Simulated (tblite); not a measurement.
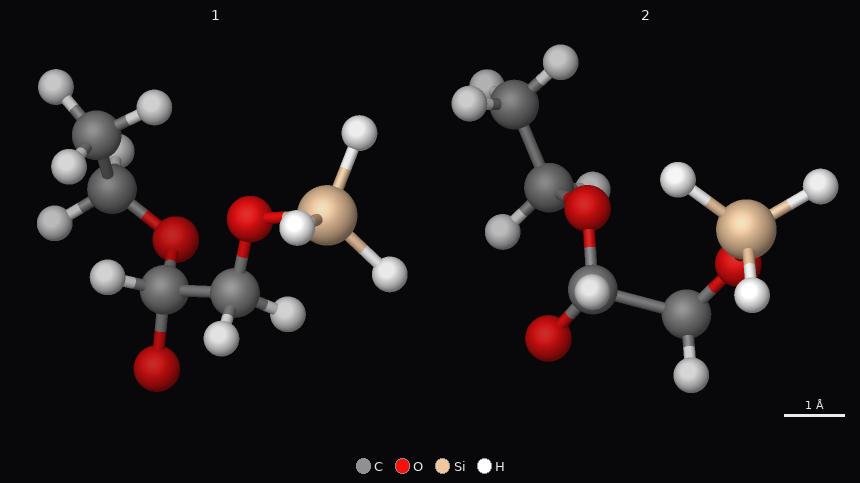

Two geometries of C4H11O3Si (multiplicity 2), drawn at one scale. One is the start of a relaxation, the other its converged end. Style: ball-and-stick. Shown from a free direction.

The calculation used GFN2-xTB geometry optimisation, gas phase in tblite 0.8.0. 

Which of the two is the end point?

Answer. Structure 2 is the relaxed one. The largest move after the best rigid fit is that of an H atom, 2.05 Å. Largest moves by element: H 2.05 Å, O 1.68 Å, C 0.80 Å, Si 0.30 Å. Some distances before and after: C–O 1.426 → 1.264 Å, C–C 1.531 → 1.651 Å, O–Si 1.694 → 1.632 Å, C–H 1.138 → 1.087 Å. Bond angles that change, for instance: C–O–Si 115.3° → 132.3°, O–Si–H 113.2° → 97.8°, C–C–H 114.2° → 99.5°. Among other motions, groups turn about O–Si by about 145°, C–O by about 135°, C–O by about 130°. After 225 geometry steps the energy has fallen by 139.8 kJ/mol.

Run time: the GFN2-xTB geometry optimisation behind this (19 atoms in its input) needed 1.5 s of wall time on one thread of Arm Neoverse V2, with a peak memory of 0.18 GiB. The host was shared with other jobs, which can slow a run.
